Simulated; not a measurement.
A series of calculations on BSiH₄OCl

Part 1: Relaxation

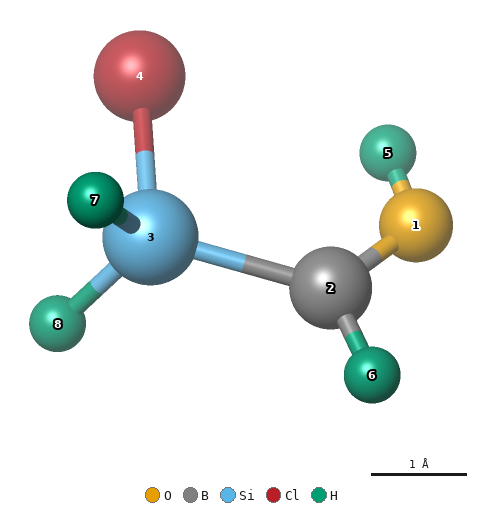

Starting structure of BSiH4OCl. A ball-and-stick model, seen from a free direction.

The run was meant to prepare an end point of a later path (hydrogen shift) calculation, from a guessed geometry; whether the relaxed structure still is that end point isn't judged here.

Theory: RKS B3LYP-D4/def2-SVP.

The input:
```yaml
crystal:
  periodic: [false, false, false]
  atoms:
    - { symbol: O, position_ang: [-0.90508, 1.59952, -0.45205] }
    - { symbol: B, position_ang: [0.12212, 1.07168, 0.19848] }
    - { symbol: Si, position_ang: [0.46224, -0.878, 0.21798] }
    - { symbol: Cl, position_ang: [-1.08882, -1.71681, -0.84991] }
    - { symbol: H, position_ang: [-1.49539, 1.0014, -0.92226] }
    - { symbol: H, position_ang: [0.79621, 1.86422, 0.74949] }
    - { symbol: H, position_ang: [0.43618, -1.57225, 1.51165] }
    - { symbol: H, position_ang: [1.67254, -1.36976, -0.45339] }
basis:
  gaussian: { orbitals: def2-SVP }
hamiltonian:
  xc: b3lyp
  dispersion: d4
relax:
  f_tol: 0.02
  max_steps: 50
output:
  orbitals: {}
```

Command:
```bash
dft run input.yaml --threads 2 --pin off --max-ram 3072MiB --backend cpu --events-out ev --progress --plain --runs-dir out
```

Where does the relaxation end?

The atom that moves furthest after the best rigid fit is H5 (0.16 Å). Largest moves by element: H 0.16 Å, Cl 0.14 Å, O 0.05 Å, B 0.04 Å, Si 0.03 Å. Near-neighbour distances that change, for instance: Si3–Cl4 2.061 → 2.120 Å, B2–Si3 1.979 → 2.038 Å, B2–H6 1.177 → 1.209 Å, Si3–H7 1.468 → 1.491 Å. Bond angles that change, for instance: B2–O1–H5 117.9° → 112.8°, O1–B2–Si3 122.0° → 117.8°, O1–B2–H6 113.9° → 117.3°. Over 6 accepted moves (7 points after the start) the energy falls by 0.143 eV. The largest force component goes from 0.9 to 0.011 eV/Å. The line search rejected the trial step at point 5 of the run, counted from 0. The run took 27 s on 2 threads of Arm Neoverse N1, on a shared host, peak memory 0.16 GiB.

History of the run:

```json
{"step": "0", "E − E(0), eV": "0.0000", "largest force component, eV/Å": "0.9022", "note": ""}
{"step": "1", "E − E(0), eV": "-0.1113", "largest force component, eV/Å": "0.4536", "note": ""}
{"step": "2", "E − E(0), eV": "-0.1347", "largest force component, eV/Å": "0.2083", "note": ""}
{"step": "3", "E − E(0), eV": "-0.1399", "largest force component, eV/Å": "0.1142", "note": ""}
{"step": "4", "E − E(0), eV": "-0.1420", "largest force component, eV/Å": "0.0660", "note": ""}
{"step": "5", "E − E(0), eV": "-0.1417", "largest force component, eV/Å": "0.0762", "note": "rejected"}
{"step": "6", "E − E(0), eV": "-0.1429", "largest force component, eV/Å": "0.0230", "note": ""}
{"step": "7", "E − E(0), eV": "-0.1430", "largest force component, eV/Å": "0.0112", "note": ""}
```

Final geometry:

```xyz
8

O    -0.9354    1.5654   -0.4561
B     0.1393    1.1056    0.2037
Si    0.4624   -0.9062    0.2116
Cl   -1.1704   -1.6331   -0.9288
H    -1.4572    0.8542   -0.8708
H     0.8446    1.9214    0.7498
H     0.4007   -1.5559    1.5524
H     1.7162   -1.3514   -0.4619
```

After the run, drawn alike:

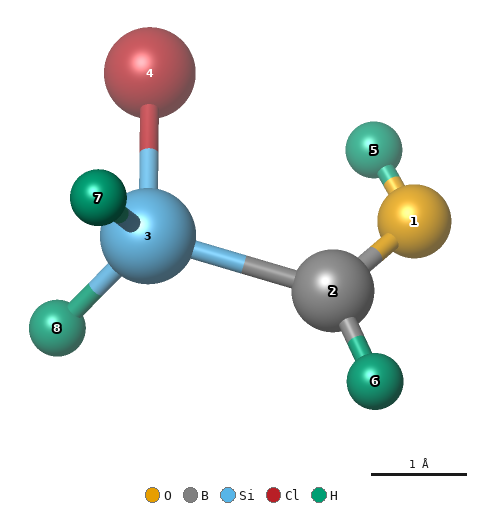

Part 2: Relaxation

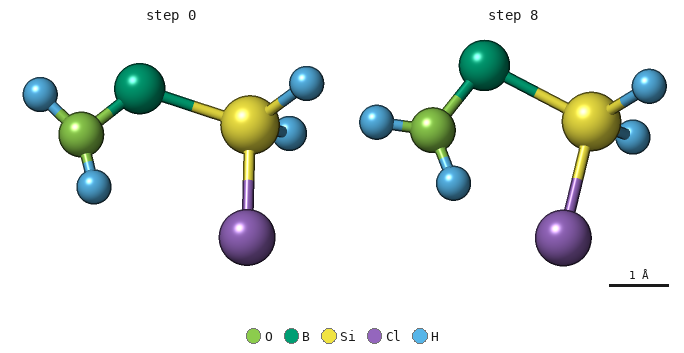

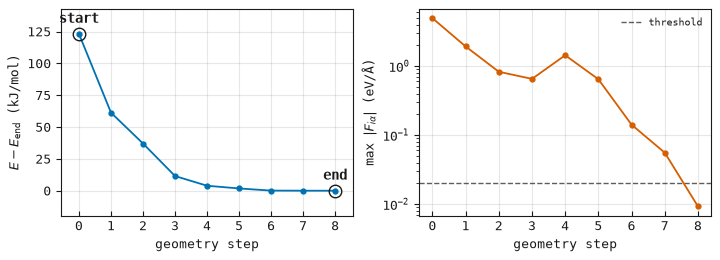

First and last geometry of a relaxation of BSiH$_{4}$OCl, with the history of the run. A ball-and-stick model, seen at a tilt.

The run was meant to prepare an end point of a later path (hydrogen shift) calculation, from a guessed geometry; whether the relaxed structure still is that end point isn't judged here.

The calculation used RKS B3LYP-D4/def2-SVP.

Input file:
```yaml
crystal:
  periodic: [false, false, false]
  atoms:
    - { symbol: O, position_ang: [-0.90508, 1.59952, -0.45205] }
    - { symbol: B, position_ang: [0.12212, 1.07168, 0.19848] }
    - { symbol: Si, position_ang: [0.46224, -0.878, 0.21798] }
    - { symbol: Cl, position_ang: [-1.08882, -1.71681, -0.84991] }
    - { symbol: H, position_ang: [-1.49539, 1.0014, -0.92226] }
    - { symbol: H, position_ang: [-0.68491, 2.53135, -0.20041] }
    - { symbol: H, position_ang: [0.43618, -1.57225, 1.51165] }
    - { symbol: H, position_ang: [1.67254, -1.36976, -0.45339] }
basis:
  gaussian: { orbitals: def2-SVP }
hamiltonian:
  xc: b3lyp
  dispersion: d4
relax:
  f_tol: 0.02
  max_steps: 50
```

Command:
```bash
dft run input.yaml --threads 2 --pin off --max-ram 3072MiB --backend cpu --events-out ev --progress --plain --runs-dir out
```

Did the run converge, and what did it change?

Answer. It converged. The energy falls by 123.2 kJ/mol in 8 geometry steps. Largest force component: 5 eV/Å at the start, 0.0093 eV/Å at the end. H6 moves most after the best rigid fit: 0.52 Å. Largest moves by element: H 0.52 Å, Cl 0.44 Å, B 0.44 Å, O 0.18 Å, Si 0.07 Å. Among the contacts that change: O1–B2 1.325 → 1.508 Å, Si3–Cl4 2.061 → 2.205 Å, B2–Si3 1.979 → 2.064 Å, O1–H5 0.963 → 1.018 Å. Among the angles between lasting bonds that change: H5–O1–H6 147.7° → 116.5°, B2–O1–H6 94.5° → 119.8°, O1–B2–Si3 122.0° → 98.8°. Cost: 31 s on 2 threads of Arm Neoverse N1, with other jobs on the host, peak memory 0.16 GiB.

```tsv
step	E − E(0), kJ/mol	largest force component, eV/Å
0	0.00	4.9554
1	-61.90	1.9284
2	-86.14	0.8287
3	-111.68	0.6535
4	-119.30	1.4377
5	-121.42	0.6449
6	-123.11	0.1417
7	-123.19	0.0556
8	-123.22	0.0093
```

Part 3: Path

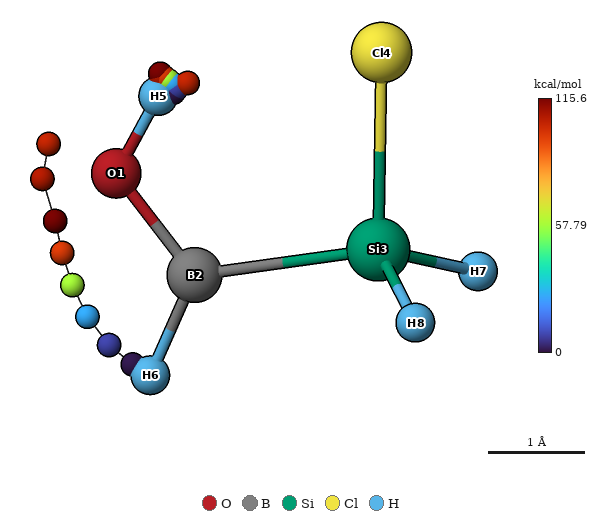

NEB run on BSiH$_{4}$OCl. Images are numbered from 0 (start) to 8 (end). The start is drawn whole; smaller spheres mark the moving atoms (H) in the later images, joined by lines and coloured by the energy of the image relative to the start. The picture is a ball-and-stick view, seen at a tilt.

Method: RKS B3LYP-D4/def2-SVP. Run with 7 movable images; climbing image; force threshold 0.03 eV/Å; iteration limit 60; starting path through a guess of the saddle point.

What moves, how far, and at what cost in energy?

Answer. A hydrogen atom shifts from one atom to another. Breaking: B2–H6 (1.21 → 1.63 at the top → 2.16 Å). Forming: O1–H6 (2.18 → 1.06 at the top → 0.97 Å). The energy climbs by 115.6 kcal/mol to image 6 and then falls by 12.1 kcal/mol, so the end point sits at +103.5 kcal/mol. The band converged in 11 iterations. The largest component of the band force went from 6.1 to 0.015 eV/Å. The climbing image converged on the top of the path. Its vibrational analysis gives 2 imaginary modes over 30i cm⁻¹, so it isn't confirmed as a transition state.

Cost: 3.7 min on 2 threads of Arm Neoverse N1, with other jobs on the host, peak memory 0.16 GiB.
